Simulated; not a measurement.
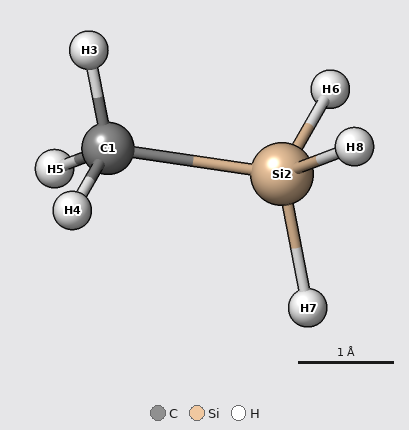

**Figure 1.** The structure as given in the input (ball-and-stick view, seen at a tilt; atoms are numbered from 1 in the order of the input). Bond lengths as drawn: C–H 1.09 Å, C–Si 1.87 Å and H–Si 1.49 Å.

# Two runs on CH6Si

System: CH6Si, SMILES C[SiH3].
Method of run 1: RKS PBE0-D4/def2-TZVPP.

The geometry comes from this level: PBE0-D4/def2-TZVP. Text and figures count atoms from 1; the logs count them from 0 in places.

## Input, run 1
```yaml
crystal:
  periodic: [false, false, false]
  atoms:
    - {symbol: C, position_ang: [-0.169989, 0.232649, -0.947362]}
    - {symbol: Si, position_ang: [0.173933, -0.221708, 0.834524]}
    - {symbol: H, position_ang: [-1.229034, 0.105715, -1.182287]}
    - {symbol: H, position_ang: [0.406739, -0.398799, -1.626717]}
    - {symbol: H, position_ang: [0.098484, 1.273513, -1.140750]}
    - {symbol: H, position_ang: [-0.614764, 0.638065, 1.758206]}
    - {symbol: H, position_ang: [1.616791, -0.045602, 1.153256]}
    - {symbol: H, position_ang: [-0.190161, -1.640832, 1.095229]}
basis:
  gaussian: {orbitals: def2-TZVPP}
hamiltonian: {xc: pbe0, dispersion: d4}
output: {orbitals: {seedname: orbitals}}
```

Launched with:
```bash
dft run in.yaml --threads 4 --pin off --events-out ev --progress --plain --max-ram 10444MiB
```

Hardware: 4 threads of Arm Neoverse V2, 23 GiB of memory available, shared host.

## Output (run 1)
```
Functional definition: PBE0
  parameter a = 0.25
  parameter kappa = 0.804
  parameter beta = 0.06672455060314922
  exchange = (1 - a)*pbe_x(kappa = kappa, mu = beta*pi^2/3) + a*exact_x
  correlation = pbe_c(beta = beta)
825 factors; their error is unknown
mean field evaluation 1: about -9003.5399 eV, gradient 4.6e1 eV
mean field evaluation 2: about -9001.7204 eV, gradient 5.0e1 eV
mean field evaluation 4: about -9008.3614 eV, gradient 6.5e-1 eV
mean field evaluation 8: about -9008.3725 eV, gradient 1.3e-2 eV
mean field -9008.37247709 eV, -331.0515824387 hartree, gradient 4.3e-5 eV, S^2 0.000000; 0 other end points of the search recorded, 0 dependent functions left out
reference -9008.37250588 eV, -331.0515834968 hartree; 13, 13 occupied and 144, 144 virtual orbitals, 825 factors
Total energy: -9008.45680926 eV, -331.0546815888 hartree
```

For run 2 the input was changed thus:
```diff
-  gaussian: {orbitals: def2-TZVPP}
+  gaussian: {orbitals: "def2-QZVPP.json"}
```

Predict how the results change.

The total energy of run 2 is 7.9 kcal/mol lower, which measures the change of settings and not a stability. The LUMO goes from 0.69 to 0.37 eV. The basis functions go from 157 to 307.

## Output (run 2)
```
Functional definition: PBE0
  parameter a = 0.25
  parameter kappa = 0.804
  parameter beta = 0.06672455060314922
  exchange = (1 - a)*pbe_x(kappa = kappa, mu = beta*pi^2/3) + a*exact_x
  correlation = pbe_c(beta = beta)
936 factors; their error is unknown
mean field evaluation 1: about -9003.3421 eV, gradient 4.9e1 eV
mean field evaluation 2: about -9001.2426 eV, gradient 5.3e1 eV
mean field evaluation 4: about -9008.7116 eV, gradient 7.6e-1 eV
mean field evaluation 8: about -9008.7146 eV, gradient 1.2e-2 eV
mean field -9008.71463172 eV, -331.0641563896 hartree, gradient 8.7e-6 eV, S^2 0.000000; 0 other end points of the search recorded, 0 dependent functions left out
reference -9008.71467065 eV, -331.0641578204 hartree; 13, 13 occupied and 294, 294 virtual orbitals, 936 factors
Total energy: -9008.79897403 eV, -331.0672559125 hartree
```

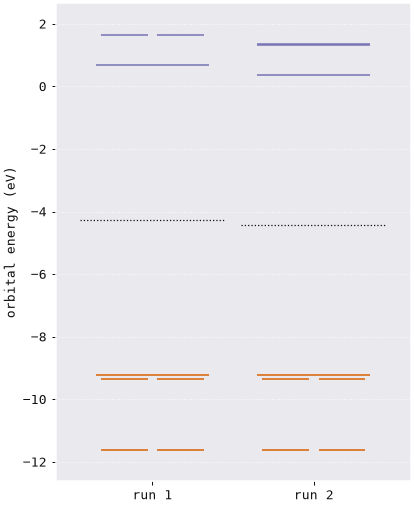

**Figure 2.** The five highest filled and three lowest empty orbital energies of the two runs; the dotted lines part filled from empty levels. The HOMO–LUMO gap is 9.92 eV in run 1 and 9.60 eV in run 2.

## The two runs side by side

```csv
quantity,run 1,run 2
outcome,converged,converged
total energy (hartree),−331.054682,−331.067256
HOMO (eV),−9.23,−9.23
LUMO (eV),0.69,0.37
basis functions,157,307
wall time (shared host),0.7 s,1.8 s
```
